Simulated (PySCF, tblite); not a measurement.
# SbH₂Br: geometry, vibrations, single-point energies

Wanted: geometry, vibrations, single-point energies for SbH₂Br (`[H][Sb]([H])[Br]`).

Computed with tblite 0.8.0 and PySCF 2.14.0 and routines of our own; the level stands in each step. Atoms count from 0.

5 further runs of the same task are left out: 5 for a known fault of the program.

## 1. The starting structure

4 atoms, charge 0, multiplicity 1; geometry from: start built from the parent or by distance geometry.

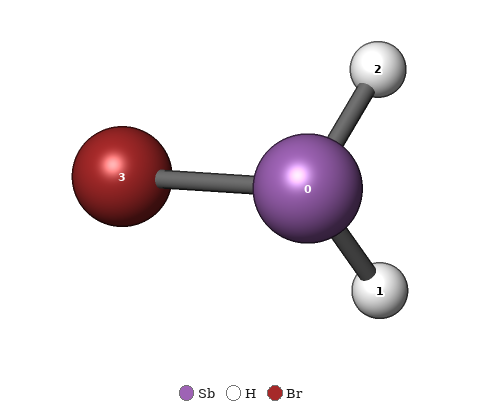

The starting geometry (antimony purple, hydrogen white, bromine red).

## 2. Optimising the geometry with GFN2-xTB

The job: settings as JSON, then the geometry in Å.

```
{"job": {"kind": "relax", "xc": "GFN2-xTB", "basis": "xTB"}, "charge": 0, "multiplicity": 1}
Sb     0.101000     0.150900     0.855000
H      1.447300     0.132000    -0.173700
H     -0.555100     1.334900    -0.172200
Br    -0.972700    -1.608200    -0.554800
```

On the command line:

```console
$ OMP_NUM_THREADS=1 python redox_run.py task.json out
```

The driver reads the jobs from task.json and runs them one after another.

Output:

```text
step      E/eV     max force
  0    -200.14070    0.117
  1    -200.14104    0.095
  2    -200.14177    0.054
  3    -200.14189    0.059
  4    -200.14228    0.045
  5    -200.14237    0.018
  6    -200.14238    0.005
```

Step by step:

| step | energy from step 0 (eV) | largest force (eV/Å) |
| --- | --- | --- |
| 0 | 0.0000 | 0.1174 |
| 1 | -0.0003 | 0.0953 |
| 2 | -0.0011 | 0.0544 |
| 3 | -0.0012 | 0.0587 |
| 4 | -0.0016 | 0.0451 |
| 5 | -0.0017 | 0.0182 |
| 6 | -0.0017 | 0.0050 |

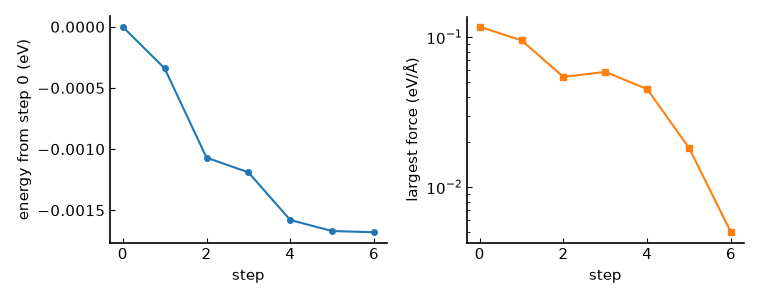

Energy and force, step by step.

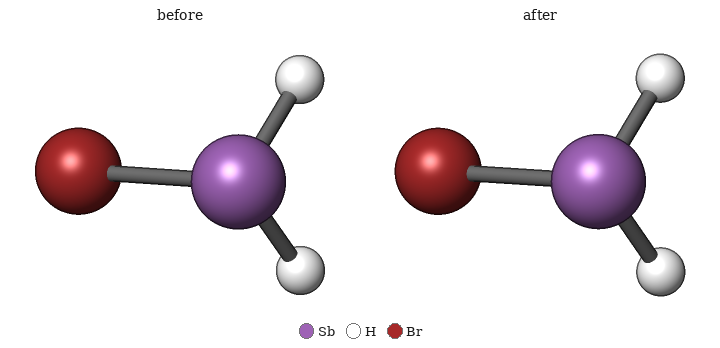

Before and after, at one scale.

Distances of close pairs at the start and the end, largest changes first:

| bond | before (Å) | after (Å) | change (Å) |
| --- | --- | --- | --- |
| Sb0–H1 | 1.694 | 1.706 | +0.012 |
| Sb0–H2 | 1.699 | 1.706 | +0.007 |
| Sb0–Br3 | 2.497 | 2.496 | -0.001 |

The next job starts from the end point, and lists it.

## 3. Infrared spectrum with GFN2-xTB

The job: settings as JSON, then the geometry in Å.

```
{"job": {"kind": "ir", "xc": "GFN2-xTB", "basis": "xTB"}, "charge": 0, "multiplicity": 1}
Sb     0.097464     0.150618     0.849063
H      1.463401     0.124919    -0.173072
H     -0.566552     1.347962    -0.168386
Br    -0.973845    -1.613953    -0.553313
```

Output:

```text
mode    cm-1     km/mol
  1     244.5      3.68
  2     583.4      5.76
  3     596.5    187.54
  4     836.1    164.98
  5    1547.8    535.43
  6    1620.2    779.48
ZPE 32.470  H(298)-E 44.751  G(298)-E -41.873 kJ/mol  S 290.54 J/(mol K)
```

Which atoms move in the most intense modes:

| cm⁻¹ | km/mol | atoms |
| --- | --- | --- |
| 244 | 3.7 | Br3 61 %, Sb0 39 % |
| 583 | 5.8 | H1 56 %, H2 43 % |
| 596 | 187.5 | H2 55 %, H1 43 % |
| 836 | 165.0 | H2 50 %, H1 50 % |
| 1548 | 535.4 | H1 51 %, H2 48 % |
| 1620 | 779.5 | H2 51 %, H1 48 % |

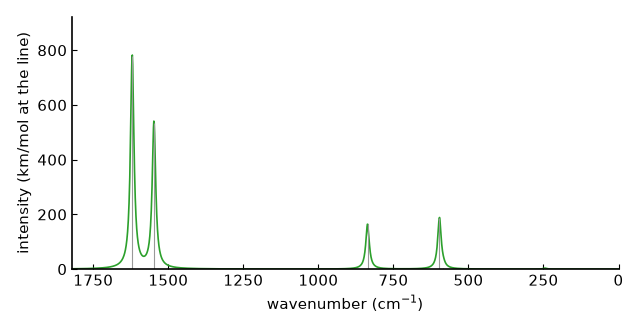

The infrared spectrum from these modes, unscaled. Lines are broadened to a width of 14 cm⁻¹ (Lorentzian).

## 4. Optimising the geometry at PBE0-D3(BJ)/ma-def2-SVP

The job: settings as JSON, then the geometry in Å.

```
{"job": {"xc": "PBE0", "basis": "ma-def2-SVP", "d3": "d3bj", "grid": 1, "kind": "geom"}, "charge": 0, "multiplicity": 1}
Sb     0.097464     0.150618     0.849063
H      1.463401     0.124919    -0.173072
H     -0.566552     1.347962    -0.168386
Br    -0.973845    -1.613953    -0.553313
```

Output:

```text
step   0  E = -2815.02074334  max force = 0.012464
step   1  E = -2815.02229738  max force = 0.003797
step   2  E = -2815.02245019  max force = 0.001943
step   3  E = -2815.02247274  max force = 0.001407
step   4  E = -2815.02246504  max force = 0.001298
step   5  E = -2815.02246237  max force = 0.000489
step   6  E = -2815.02245963  max force = 0.000511
optimisation converged
```

Wall time 8 s (1 thread of AMD EPYC 9R45, shared host).

The steps of the relaxation:

| step | energy from step 0 (eV) | largest force component (eV/Å) |
| --- | --- | --- |
| 0 | 0.0000 | 0.6409 |
| 1 | -0.0423 | 0.1952 |
| 2 | -0.0464 | 0.0999 |
| 3 | -0.0471 | 0.0724 |
| 4 | -0.0468 | 0.0667 |
| 5 | -0.0468 | 0.0251 |
| 6 | -0.0467 | 0.0263 |

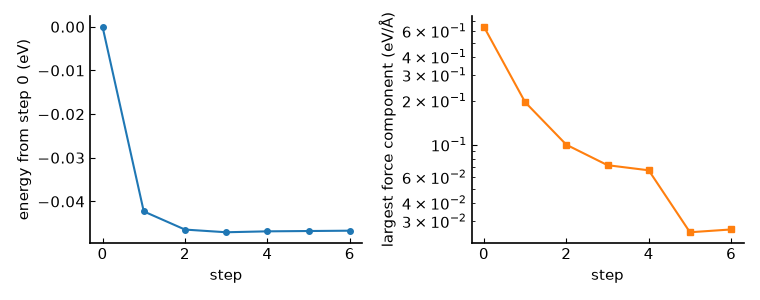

Energy and largest force along the relaxation.

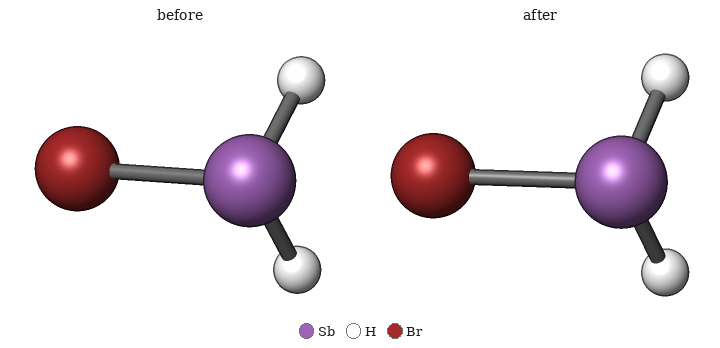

The geometry before (left) and after (right).

Distances of close pairs at the start and the end, largest changes first:

| bond | before (Å) | after (Å) | change (Å) |
| --- | --- | --- | --- |
| Sb0–Br3 | 2.496 | 2.538 | +0.042 |
| Sb0–H2 | 1.706 | 1.719 | +0.013 |
| Sb0–H1 | 1.706 | 1.719 | +0.012 |

The next job starts from the end point, and lists it.

| at the end point | value |
| --- | --- |
| point group (found at 0.08 Å tolerance) | Cs |
| rotational constants (GHz, main isotopes) | 85.873, 1.616, 1.615 |
| dipole moment (D) | 2.72 |

## 5. Single point (SbH₂Br): wB97X-D3(BJ)/ma-def2-SVP

Geometry: PBE0-D3(BJ)/ma-def2-SVP.

The job: settings as JSON, then the geometry in Å.

```
{"job": {"kind": "sp", "xc": "wB97X", "basis": "ma-def2-SVP", "d3": "d3bj", "grid": 2}, "charge": 0, "multiplicity": 1}
Sb     0.137776     0.224840     0.786280
H      1.497025     0.153152    -0.262812
H     -0.615156     1.367606    -0.253694
Br    -0.999685    -1.747361    -0.334316
```

Output:

```text
coarse grid: 20304 points
cycle   1  E = -2814.1687782031  dE = -2.564e+01  |g| = 2.224e+00  |ddm| = 9.770e+00
cycle   2  E = -2814.8108163610  dE = -6.420e-01  |g| = 1.557e+00  |ddm| = 5.945e+00
cycle   3  E = -2815.3089862744  dE = -4.982e-01  |g| = 1.388e-01  |ddm| = 2.315e+00
cycle   4  E = -2815.3120581309  dE = -3.072e-03  |g| = 7.449e-02  |ddm| = 2.106e-01
cycle   5  E = -2815.3126572008  dE = -5.991e-04  |g| = 8.051e-03  |ddm| = 6.492e-02
cycle   6  E = -2815.3127122363  dE = -5.504e-05  |g| = 2.574e-03  |ddm| = 2.774e-02
cycle   7  E = -2815.3127165070  dE = -4.271e-06  |g| = 6.844e-04  |ddm| = 6.162e-03
final grid: 37864 points
cycle   8  E = -2815.3126305028  dE = -4.216e-07  |g| = 3.127e-04  |ddm| = 1.819e-03
cycle   9  E = -2815.3126305759  dE = -7.310e-08  |g| = 1.682e-04  |ddm| = 8.467e-04
cycle  10  E = -2815.3126305905  dE = -1.458e-08  |g| = 5.755e-05  |ddm| = 3.013e-04
cycle  11  E = -2815.3126305959  dE = -5.472e-09  |g| = 1.721e-05  |ddm| = 2.903e-04
converged SCF energy = -2815.3126305959
```

Run time: 0.77 s. Hardware: 1 thread of AMD EPYC 9R45, shared host.

## 6. Single point (SbH₂Br− (doublet)): wB97X-D3(BJ)/ma-def2-SVP

Geometry: PBE0-D3(BJ)/ma-def2-SVP, that of another charge or spin state.

The job: settings as JSON, then the geometry in Å.

```
{"job": {"kind": "sp", "xc": "wB97X", "basis": "ma-def2-SVP", "d3": "d3bj", "grid": 2}, "charge": -1, "multiplicity": 2}
Sb     0.137776     0.224840     0.786280
H      1.497025     0.153152    -0.262812
H     -0.615156     1.367606    -0.253694
Br    -0.999685    -1.747361    -0.334316
```

Output:

```text
final grid: 37864 points
cycle   1  E = -2815.3223188770  dE = -1.311e-02  |g| = 8.471e-02  |ddm| = 5.752e-01
cycle   2  E = -2815.3246332209  dE = -2.314e-03  |g| = 5.868e-02  |ddm| = 3.973e-01
cycle   3  E = -2815.3259337194  dE = -1.300e-03  |g| = 4.911e-03  |ddm| = 8.509e-02
cycle   4  E = -2815.3259774963  dE = -4.378e-05  |g| = 2.525e-03  |ddm| = 4.149e-02
cycle   5  E = -2815.3259974301  dE = -1.993e-05  |g| = 9.704e-04  |ddm| = 4.193e-02
cycle   6  E = -2815.3260027378  dE = -5.308e-06  |g| = 4.279e-04  |ddm| = 2.513e-02
cycle   7  E = -2815.3260037711  dE = -1.033e-06  |g| = 1.665e-04  |ddm| = 1.106e-02
cycle   8  E = -2815.3260039495  dE = -1.784e-07  |g| = 6.170e-05  |ddm| = 4.058e-03
cycle   9  E = -2815.3260039849  dE = -3.533e-08  |g| = 2.921e-05  |ddm| = 1.686e-03
cycle  10  E = -2815.3260039944  dE = -9.485e-09  |g| = 1.634e-05  |ddm| = 9.582e-04
converged SCF energy = -2815.3260039944
```

Wall time 1.2 s (1 thread of AMD EPYC 9R45, shared host).

(Continued in part 2 of 2.)
